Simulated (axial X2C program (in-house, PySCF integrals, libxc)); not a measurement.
**Run report: MtP⁻, relativistic diatomic calculation**

MtP⁻, single determinant with Ω = 5/2. The distance is the PBE0 minimum at charge −1. Computed at this level: expectation values, HF and Kohn-Sham, two-component X2C with atomic mean-field Coulomb and Gaunt terms, Mt dyall-acv3z, P dyall-av3z (cores contracted) (axial X2C program (in-house, PySCF integrals, libxc)).

### Input
```
{"zs": [109, 15], "q": -1, "bas": ["dyall-acv3z", "dyall-av3z"], "r0": 2.27, "levels": ["PBE0", "HF", "PBE50", "r2SCAN", "LDA"], "nst": 3}
```

The line is the task of a batch: nuclear charges, charge, bases, the levels to run, a first guess of the distance and further settings. This report covers the levels named above. The log is that of the reference distance, started from orbitals converged before.

Launched within a batch (the task file carries these settings):
```bash
python <driver script> task.json out
```

### The program's output
```
two-component X2C + atomic mean field  PBE0
basis functions 292  fitting functions 1322  grid points 5078
iter        total energy     max residual
   1     -44205.540551592     5.79e-06
   2     -44205.540551593     9.11e-06
converged
one-electron -60294.83933079  Coulomb 16443.05271515  exact exchange -172.52111619  xc functional -532.26956388  nuclear repulsion 407.53873757  atomic mean-field constant -56.50199344
```

### Expectation values by level of theory

```tsv
quantity	PBE0	HF	PBE50	r2SCAN	LDA
effective field for an electron dipole moment (GV/cm)	10.3	80.9	6.30	35.6	7.02
field gradient at the first nucleus (a.u.)	−3.74	−11.3	−5.24	−2.41	−2.24
field gradient at the second nucleus (a.u.)	−0.770	−1.28	−0.873	−0.658	−0.683
A∥/gI, first nucleus (MHz)	1070	665	1130	1490	963
A∥/gI, second nucleus (MHz)	−6.89	−2.42	−14.5	−3.57	−3.48
```

Each column comes from one determinant, in a basis with contracted cores. The levels disagree widely: the effective field runs from 6.30 to 80.9 GV/cm, A∥/gI at the first nucleus runs from 665 to 1490 MHz, A∥/gI at the second nucleus runs from −14.5 to −2.42 MHz and the field gradient at the first nucleus runs from −11.3 to −2.24 a.u. They may not all have settled in the same state, and these values aren't reliable properties of the molecule.

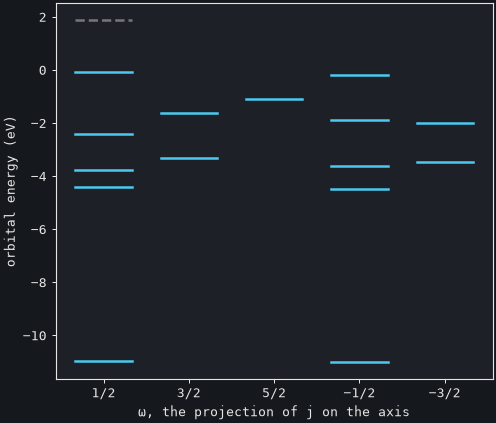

**Figure 1.** Orbital energies (PBE0) near the frontier at 2.12 Å, filled (solid) and empty (dashed). The highest filled spinor (1/2; 36 % P p, 33 % Mt p) lies at −0.07 eV, the lowest empty one (1/2; 98 % Mt p) at 1.87 eV.

### Summary

| quantity | value |
| --- | --- |
| outcome | converged; the levels of theory disagree widely |
| hardware | 1 thread of Arm Neoverse V1, 24 GiB of memory available, shared host |
| wall time | 16 s |
| peak memory | 0.6 GiB |
